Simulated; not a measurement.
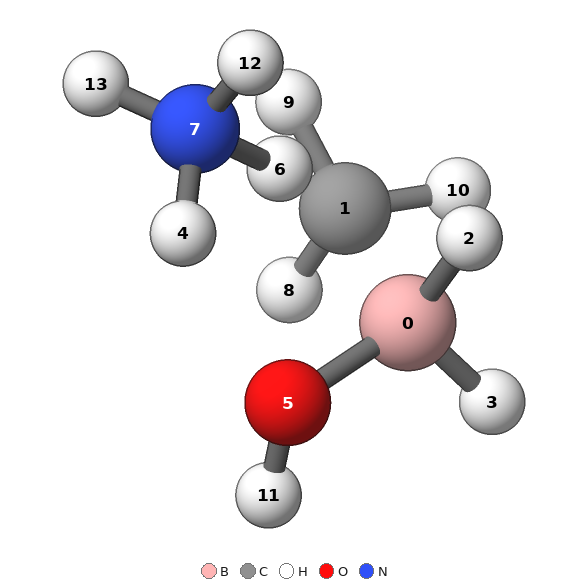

The structure as it stands in the input. Atoms are numbered from 0, in the order of the input.

The calculation was set up as follows.

```yaml
crystal:
  periodic: [false, false, false]
  atoms:
    - {symbol: B, position_ang: [-0.444317, -1.075350, 0.246211]}
    - {symbol: C, position_ang: [0.115235, 0.337754, 1.315255]}
    - {symbol: H, position_ang: [-1.530089, -0.757993, -0.204397]}
    - {symbol: H, position_ang: [-0.502030, -1.907790, 1.123322]}
    - {symbol: H, position_ang: [0.364562, 0.241233, -1.706289]}
    - {symbol: O, position_ang: [0.490763, -1.404648, -0.821763]}
    - {symbol: H, position_ang: [-0.050532, 0.669942, -0.056400]}
    - {symbol: N, position_ang: [0.011527, 1.112686, -1.294497]}
    - {symbol: H, position_ang: [1.091820, -0.001276, 1.665201]}
    - {symbol: H, position_ang: [0.178487, 1.438711, 1.284985]}
    - {symbol: H, position_ang: [-0.634918, 0.139381, 2.080474]}
    - {symbol: H, position_ang: [1.169229, -2.002159, -0.510503]}
    - {symbol: H, position_ang: [-0.906226, 1.326544, -1.662575]}
    - {symbol: H, position_ang: [0.646489, 1.882865, -1.458923]}
basis:
  gaussian: {orbitals: def2-SVP}
hamiltonian: {xc: {name: wB97X-V}}
relax: {f_tol: 0.01, max_steps: 60, escape_saddle: false}
```

Command:

```sh
dft run in.yaml --threads 3 --pin off --events-out ev --progress --plain --max-ram 6092MiB
```

What the program printed (its end):

```
mean field -5406.92081584 eV, -198.7006750397 hartree, gradient 1.6e-5 eV, S^2 0.000000; 1 other end points of the search recorded, 0 dependent functions left out
the calculation of the forces begins
reference -5406.92081410 eV, -198.7006749757 hartree; 18, 18 occupied and 88, 88 virtual orbitals, 1180 factors
Total energy: -5406.92081410 eV, -198.7006749757 hartree
Atom 0 at    -0.449589    -1.078747     0.243585 Å, force    -0.008331     0.000742     0.005752 eV/Å
Atom 1 at     0.115232     0.344626     1.322390 Å, force    -0.000518    -0.000714    -0.001399 eV/Å
Atom 2 at    -1.554291    -0.757243    -0.196478 Å, force     0.000689     0.000457     0.000317 eV/Å
Atom 3 at    -0.481627    -1.928592     1.125329 Å, force     0.002147    -0.001173    -0.000842 eV/Å
Atom 4 at     0.399233     0.230160    -1.669405 Å, force     0.000883    -0.002664     0.001869 eV/Å
Atom 5 at     0.482317    -1.390304    -0.838929 Å, force     0.001030     0.000892    -0.003368 eV/Å
Atom 6 at    -0.051370     0.688023    -0.048414 Å, force     0.003006    -0.000522    -0.000242 eV/Å
Atom 7 at     0.019001     1.118245    -1.294324 Å, force     0.002411     0.000242    -0.002767 eV/Å
Atom 8 at     1.102786     0.006103     1.675990 Å, force     0.000610     0.000887    -0.000209 eV/Å
Atom 9 at     0.173644     1.453854     1.300268 Å, force    -0.002095    -0.000014    -0.000328 eV/Å
Atom 10 at    -0.638971     0.135253     2.095144 Å, force     0.001268    -0.000660    -0.000524 eV/Å
Atom 11 at     1.144366    -2.019409    -0.540837 Å, force     0.000370     0.000826     0.000215 eV/Å
Atom 12 at    -0.901956     1.293516    -1.695943 Å, force    -0.000912     0.000294     0.000279 eV/Å
Atom 13 at     0.641225     1.904416    -1.478275 Å, force    -0.000559     0.001409     0.001245 eV/Å
Dipole moment:     0.391101     0.839720    -0.471147 e Å
```

The run converged.

The wB97X-V/def2-SVP relaxation behind this (14 atoms in its input) took 23 s of wall time on 3 threads of Intel Xeon at 2.3 GHz. The host was shared, so the time is rough. The program was a development build.
